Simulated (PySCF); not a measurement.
# WNH: structure of the singlet

Aim: relax WNH as a singlet from a bent start, check by its vibrations whether the end is a minimum, and collect its spectrum and constants.

Method: PBE0, basis W def2-TZVP with ECP60, N def2-TZVP, H def2-TZVP, scalar-relativistic core potentials, no spin–orbit coupling, density fitting; program: PySCF 2.14.0.

## (1) The system as given

3 atoms, charge 0, spin multiplicity 1.

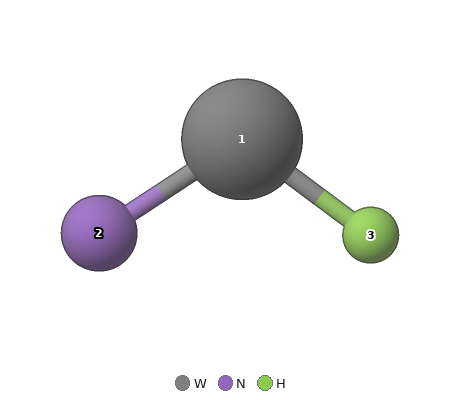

The starting geometry (tungsten grey, nitrogen purple, hydrogen green); atoms are numbered from 1 in the order of the file.

```xyz
3
charge 0 multiplicity 1
W     0.0000    0.0000    0.0000
N    -1.4745    0.0000    1.0324
H     1.3844    0.0000    0.9693
```

## (2) First SCF at the start

One driver script runs all steps and calls PySCF; scf.py shows how it sets up the SCF of each step. The optimiser is the driver's own. After this first run the driver tries any further starts and a stability analysis.

scf.py reads:

```python
from pyscf import gto, scf, dft
mol = gto.M(atom='''
W      0.000000     0.000000     0.000000
N     -1.474500     0.000000     1.032400
H      1.384400     0.000000     0.969300''',
    basis={'W': 'def2-TZVP', 'N': 'def2-TZVP', 'H': 'def2-TZVP'},
    ecp={'W': 'def2-TZVP'},
    charge=0, spin=0)
mf = dft.RKS(mol, xc='PBE0')
mf.grids.atom_grid = (50, 194)
aux = {'W': 'def2-universal-JKFIT', 'N': 'def2-universal-JKFIT', 'H': 'def2-universal-JKFIT'}
mf = mf.density_fit(auxbasis=aux)
mf.conv_tol = 1e-08
mf.diis_space = 10
mf.max_cycle = 60
mf.init_guess = 'minao'
mf.verbose = 4
mf.kernel()
```

Command:

```
> OMP_NUM_THREADS=2 python axn.py task.json out
```

What it wrote (excerpt; [...] marks lines left out):

```text
[... the frontier levels of the middle cycles are left out ...]
init E= -103.201288413434
  HOMO = -0.297311174833787  LUMO = -0.291683893224735  gap/eV = 0.15313
cycle= 1 E= -121.946779720857  delta_E= -18.7  |g|= 1.07  |ddm|= 7.46
  HOMO = -0.232128654934666  LUMO = -0.202426945241216  gap/eV = 0.80822
cycle= 2 E= -116.730981544196  delta_E= 5.22  |g|= 3.88  |ddm|= 3.17
  HOMO = -0.15869701519054  LUMO = -0.116168558584965  gap/eV = 1.15726
cycle= 3 E= -122.206906876869  delta_E= -5.48  |g|= 0.174  |ddm|= 2.84
cycle= 4 E= -122.205723153324  delta_E= 0.00118  |g|= 0.207  |ddm|= 0.292
cycle= 5 E= -122.215596593618  delta_E= -0.00987  |g|= 0.0352  |ddm|= 0.131
cycle= 6 E= -122.215902679119  delta_E= -0.000306  |g|= 0.0146  |ddm|= 0.0242
cycle= 7 E= -122.215968445128  delta_E= -6.58e-05  |g|= 0.00561  |ddm|= 0.017
cycle= 8 E= -122.215982424129  delta_E= -1.4e-05  |g|= 0.00146  |ddm|= 0.00732
cycle= 9 E= -122.215985709124  delta_E= -3.28e-06  |g|= 0.000681  |ddm|= 0.00497
cycle= 10 E= -122.215986538023  delta_E= -8.29e-07  |g|= 0.000469  |ddm|= 0.00319
cycle= 11 E= -122.215986645037  delta_E= -1.07e-07  |g|= 0.000105  |ddm|= 0.00103
cycle= 12 E= -122.215986648752  delta_E= -3.71e-09  |g|= 2.82e-05  |ddm|= 0.00015
  HOMO = -0.196976065786204  LUMO = -0.130048837828959  gap/eV = 1.82118
Extra cycle  E= -122.215986645145  delta_E= 3.61e-09  |g|= 0.000133  |ddm|= 8.38e-05
converged SCF energy = -122.215986645145
```

This step, with its further starts and checks, needed 7.6 s of wall time on 2 threads of Arm Neoverse V1, shared host.

The starts that the driver tried:

| start | energy (Eh) |
| --- | --- |
| the minimal-basis guess | -122.215987 |
| a thermally smeared density | -122.232480 |
| a smeared PBE density | -122.232480 |

The first run landed in a state that is too high. Following the other starts and the instabilities gains 43.3 kJ/mol (-122.23248 Eh), and the work goes on from there.

## (3) Relaxation: bent start, singlet

The program finds Cs symmetry in the start, which this walk keeps.

Edit scf.py of step 2 so:

```diff
@@ -3,3 +3,3 @@
-W      0.000000     0.000000     0.000000
-N     -1.474500     0.000000     1.032400
-H      1.384400     0.000000     0.969300''',
+W      0.096764     0.000000    -0.077571
+N     -1.377736     0.000000     0.954829
+H      1.481164     0.000000     0.891729''',
@@ -16 +15,0 @@
-mf.init_guess = 'minao'
```

Steps of the walk:

| step | energy (Eh) | change (kJ/mol) | largest symmetric gradient (Eh/bohr) |
| --- | --- | --- | --- |
| 0 | -122.232480 | 0.00 | 0.12098 |
| 1 | -122.258347 | -67.91 | 0.03456 |
| 2 | -122.261245 | -75.52 | 0.01529 |
| 3 | -122.261748 | -76.84 | 0.00476 |
| 4 | -122.261822 | -77.03 | 0.00211 |
| 5 | -122.261832 | -77.06 | 0.00084 |
| 6 | -122.261833 | -77.07 | 0.00013 |

The walk took 11 s.

Positions (Å) and forces (eV/Å) along the way:

```
step 0
W    0.097   0.000  -0.078  -6.024   0.000   2.908
N   -1.378   0.000   0.955   6.221   0.000  -3.588
H    1.481   0.000   0.892  -0.197   0.000   0.680
step 1
W    0.029   0.000  -0.083   1.179   0.000  -1.777
N   -1.237   0.000   0.931  -0.897   0.000   1.379
H    1.409   0.000   0.921  -0.282   0.000   0.398
step 3
W    0.034   0.000  -0.162  -0.009   0.000   0.245
N   -1.160   0.000   0.974   0.189   0.000  -0.131
H    1.326   0.000   0.957  -0.181   0.000  -0.114
step 6
W    0.038   0.000  -0.164   0.006   0.000  -0.004
N   -1.147   0.000   0.977  -0.006   0.000   0.006
H    1.309   0.000   0.957   0.001   0.000  -0.002
```

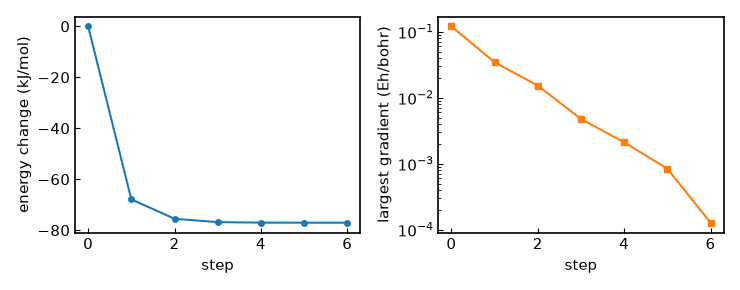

Energy and largest gradient along the walk.

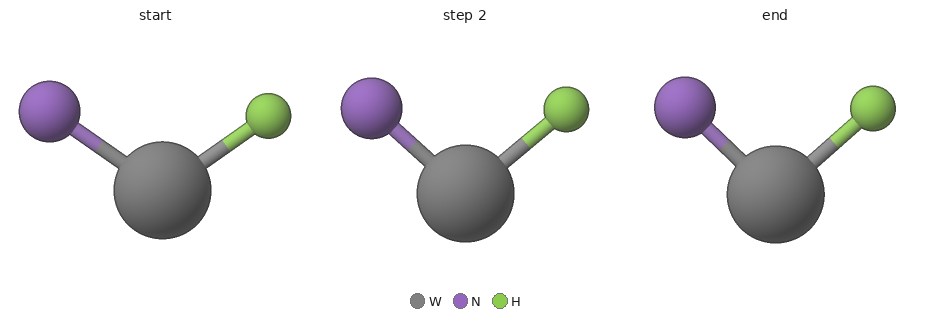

The geometry along the walk, at one scale.

It settles in Cs symmetry, 77.1 kJ/mol below the start, after 6 steps: W–H 1.695 Å, W–N 1.644 Å; H–W–N 94.7°.

## (4) Frequencies

The point is checked on the finer grid, and tightened if its gradient asks for it. The Hessian and the dipole derivatives come from central differences of analytic gradients, with steps of 0.02 bohr.

Edit scf.py of step 3 so:

```diff
@@ -3,3 +3,3 @@
-W      0.096764     0.000000    -0.077571
-N     -1.377736     0.000000     0.954829
-H      1.481164     0.000000     0.891729''',
+W      0.076949     0.000000    -0.085846
+N     -1.107511     0.000000     1.054683
+H      1.348942     0.000000     1.034743''',
@@ -10 +10 @@
-mf.grids.atom_grid = (50, 194)
+mf.grids.atom_grid = (75, 302)
@@ -13 +13 @@
-mf.conv_tol = 1e-08
+mf.conv_tol = 1e-10
```

This SCF starts from the last density.

SCF at the final geometry:

```text
init E= -122.261796529648
  HOMO = -0.215181674380194  LUMO = -0.128682958260411  gap/eV = 2.35375
cycle= 1 E= -122.261796529599  delta_E= 4.93e-11  |g|= 1.62e-05  |ddm|= 1.08e-05
  HOMO = -0.215183315445465  LUMO = -0.128684852920019  gap/eV = 2.35374
cycle= 2 E= -122.261796528841  delta_E= 7.58e-10  |g|= 6.25e-05  |ddm|= 3.99e-05
  HOMO = -0.21518171578381  LUMO = -0.128682934357569  gap/eV = 2.35375
cycle= 3 E= -122.261796529658  delta_E= -8.17e-10  |g|= 1.41e-06  |ddm|= 3.24e-05
  HOMO = -0.215181885919902  LUMO = -0.128683163012282  gap/eV = 2.35375
cycle= 4 E= -122.261796529659  delta_E= -9.09e-13  |g|= 1.2e-07  |ddm|= 1.76e-06
  HOMO = -0.215181850014059  LUMO = -0.128683116253226  gap/eV = 2.35375
Extra cycle  E= -122.261796529653  delta_E= 5.14e-12  |g|= 2.7e-07  |ddm|= 5.57e-07
converged SCF energy = -122.261796529653
```

The whole step took 37 s.

Geometry: Cs; W–H 1.695 Å, W–N 1.644 Å; H–W–N 94.7°.

Harmonic modes (main isotopes):

```tsv
symmetry	ω (cm⁻¹)	IR (km/mol)	μ (u)	type
a'	691	19.6	1.09	bend
a'	1191	71.0	14.92	stretch
a'	2046	70.7	1.01	stretch
```

No imaginary mode, so this is a minimum.

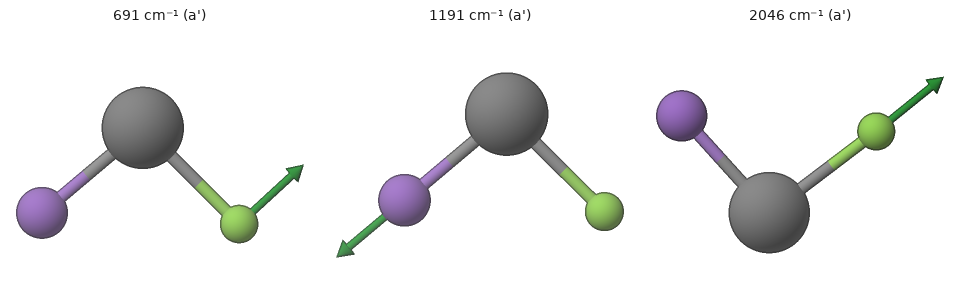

Displacements of 3 of the modes, as arrows (one member where a mode is degenerate).

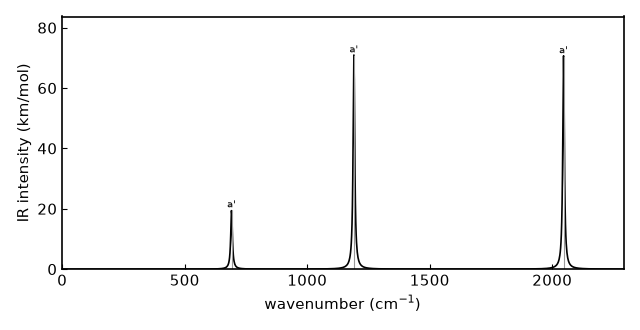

The harmonic infrared spectrum (widths in cm⁻¹). Lines are broadened to a width of 8 cm⁻¹ (Lorentzian).

Constants and moments:

```
Dipole moment                                                   : 3.49 D
Highest occupied level                                          : -5.86 eV
Lowest empty level                                              : -3.50 eV
Rotational constants                                            : 5.902, 0.4782, 0.4423 cm⁻¹
Zero-point energy                                               : 23.5 kJ/mol
Principal polarisabilities                                      : 57.9, 67.6, 67.8 bohr³
Atomisation energy without zero-point energy                    : 806 kJ/mol
Principal traceless quadrupole moments about the centre of mass : -3.45, -1.74, 5.20 D Å
Entropy at 298.15 K and 1 bar                                   : 259.2 J/(mol K)
Heat capacity Cp at 298.15 K                                    : 37.7 J/(mol K)
Enthalpy at 298.15 K above 0 K                                  : 10.27 kJ/mol
Rotational symmetry number                                      : 1
```

Populations by atom (charges in e):

```csv
atom,Mulliken,Löwdin,polar tensor,Mayer order to W1
W1,0.40,0.35,0.71,–
N2,-0.33,-0.27,-0.54,3.05
H3,-0.07,-0.08,-0.17,1.01
```

Mulliken populations on W1 (outside its core potential): s 3.28, p 6.20, d 4.07, f 0.05.

## (5) The broken-symmetry singlet

A stability analysis found the closed shell of the lowest minimum unstable towards spin polarisation, so the unrestricted solution is followed.

The program finds Cs symmetry in the start, which may break. The walk stops when the largest gradient is under 0.0003 Eh/bohr and the energy has settled too.

Edit scf.py of step 4 so:

```diff
@@ -3,3 +3,3 @@
-W      0.076949     0.000000    -0.085846
-N     -1.107511     0.000000     1.054683
-H      1.348942     0.000000     1.034743''',
+W      0.076920     0.000000    -0.085948
+N     -1.107540     0.000000     1.054582
+H      1.348914     0.000000     1.034642''',
@@ -9,2 +9,2 @@
-mf = dft.RKS(mol, xc='PBE0')
-mf.grids.atom_grid = (75, 302)
+mf = dft.UKS(mol, xc='PBE0')
+mf.grids.atom_grid = (50, 194)
@@ -13 +13 @@
-mf.conv_tol = 1e-10
+mf.conv_tol = 1e-08
```

The optimiser's trace:

| step | energy (Eh) | change (kJ/mol) | largest gradient (Eh/bohr) |
| --- | --- | --- | --- |
| 0 | -122.283673 | 0.00 | 0.00470 |
| 1 | -122.283752 | -0.21 | 0.00220 |
| 2 | -122.283770 | -0.25 | 0.00056 |
| 3 | -122.283771 | -0.26 | 0.00017 |

The walk took 8 s.

It settles in Cs symmetry, 0.3 kJ/mol below the start, after 3 steps: W–H 1.699 Å, W–N 1.648 Å; H–W–N 96.5°.

## (6) Vibrations and properties at this point

The same treatment as at the point before.

Edit scf.py of step 5 so:

```diff
@@ -3,3 +3,3 @@
-W      0.076920     0.000000    -0.085948
-N     -1.107540     0.000000     1.054582
-H      1.348914     0.000000     1.034642''',
+W      0.078018    -0.000000    -0.084762
+N     -1.126955     0.000000     1.039434
+H      1.370688    -0.000000     1.019541''',
@@ -10 +10 @@
-mf.grids.atom_grid = (50, 194)
+mf.grids.atom_grid = (75, 302)
@@ -13 +13 @@
-mf.conv_tol = 1e-08
+mf.conv_tol = 1e-10
```

Log of the central SCF (cycles and frontier levels):

```text
init E= -122.283740813796
[... the frontier-level lines of each cycle are left out ...]
cycle= 1 E= -122.283740813799  delta_E= -3.52e-12  |g|= 3.54e-06  |ddm|= 4.96e-06
Extra cycle  E= -122.283740813741  delta_E= 5.78e-11  |g|= 1.23e-05  |ddm|= 7.76e-06
converged SCF energy = -122.283740813741  <S^2> = 0.96990054  2S+1 = 2.2089822
```

The whole step needed 78 s of wall time on 2 threads of Arm Neoverse V1, shared host.

Geometry: Cs; W–H 1.700 Å, W–N 1.648 Å; H–W–N 96.5°.

Modes, for the most abundant isotopes:

| ω (cm⁻¹) | IR (km/mol) | μ (u) | type |
| --- | --- | --- | --- |
| 679 | 23.9 | 1.09 | bend |
| 1174 | 73.5 | 14.93 | stretch |
| 2011 | 82.5 | 1.01 | stretch |

All wavenumbers are real: a minimum.

The SCF density has lower symmetry than the nuclear frame, so the modes carry no labels.

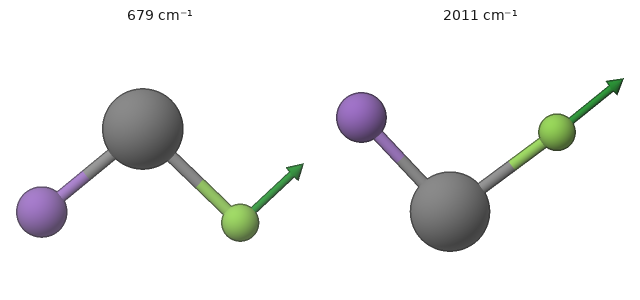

How the atoms move in 2 of the modes.

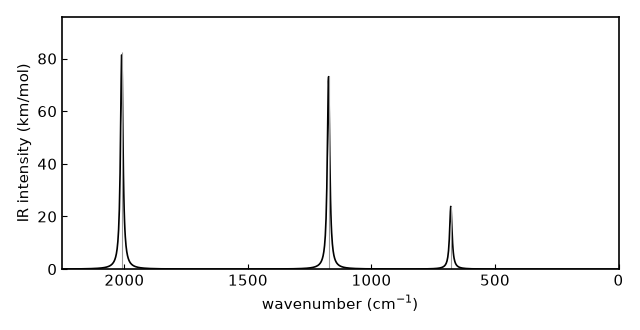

The harmonic infrared spectrum (widths in cm⁻¹). Lines are broadened to a width of 12 cm⁻¹ (Lorentzian).

Constants and moments:

```
Dipole moment                                                   : 4.26 D
Highest occupied level                                          : -6.28 eV
Lowest empty level                                              : -2.66 eV
Rotational constants                                            : 5.909, 0.4756, 0.4402 cm⁻¹
Zero-point energy                                               : 23.1 kJ/mol
Principal polarisabilities                                      : 53.7, 58.1, 61.1 bohr³
Atomisation energy without zero-point energy                    : 863 kJ/mol
Principal traceless quadrupole moments about the centre of mass : -3.75, 1.61, 2.13 D Å
Entropy at 298.15 K and 1 bar                                   : 259.3 J/(mol K)
Heat capacity Cp at 298.15 K                                    : 37.9 J/(mol K)
Enthalpy at 298.15 K above 0 K                                  : 10.29 kJ/mol
Rotational symmetry number                                      : 1
Spin squared ⟨S²⟩                                               : 0.970
```

Populations by atom (charges in e):

| atom | Mulliken | Löwdin | polar tensor | spin (Mulliken) | Mayer order to W1 |
| --- | --- | --- | --- | --- | --- |
| W1 | 0.44 | 0.36 | 0.81 | 0.00 | – |
| N2 | -0.36 | -0.28 | -0.61 | 0.00 | 3.04 |
| H3 | -0.09 | -0.08 | -0.20 | 0.00 | 1.01 |

Mulliken populations on W1 (outside its core potential): s 2.96, p 6.20, d 4.35, f 0.04.

## (7) The points found, side by side

| spin | group | bonds | imaginary modes (cm⁻¹) | ΔE (kJ/mol) | with zero-point energy |
| --- | --- | --- | --- | --- | --- |
| broken-symmetry (Ms = 0) | Cs (density of lower symmetry) | W–H 1.700 Å, W–N 1.648 Å | none | 0.0 | 0.0 |
| singlet | Cs | W–H 1.695 Å, W–N 1.644 Å | none | 57.6 | 58.0 |

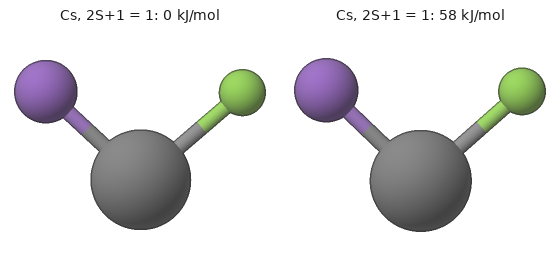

The points, lowest first (tungsten grey, nitrogen purple, hydrogen green).

## (8) Summary of results

```
                                          quantity                                  value
                                           minimum           broken-symmetry (Ms = 0), Cs
                                          geometry  W–H 1.700 Å, W–N 1.648 Å; H–W–N 96.5°
                                wavenumbers (cm⁻¹)                        679, 1174, 2011
                                     dipole moment                                 4.26 D
highest occupied, lowest empty level (either spin)                        -6.28, -2.66 eV
                         polar-tensor charge of W1                                +0.81 e
                                 zero-point energy                            23.1 kJ/mol
                               entropy at 298.15 K                        259.3 J/(mol K)
         atomisation energy (no zero-point energy)                             863 kJ/mol
                                              ⟨S²⟩                                  0.970
```

**Reading.** The molecule stays Cs, as typed, and the end point is a minimum. The determinant is spin-contaminated (⟨S²⟩ = 0.97 against 0.00), so it is no pure spin state. The strongest infrared band lies at 2011 cm⁻¹ (stretch). The first SCF alone would have been 43 kJ/mol too high. Other starts or spin states, not run here, may lie lower. The determinant is spin-contaminated (⟨S²⟩ = 0.97, pure value 0.00). The SCF density has lower symmetry than the nuclear frame. With an element this heavy the missing spin–orbit coupling can shift these numbers.

The search up to here took 2.4 min.
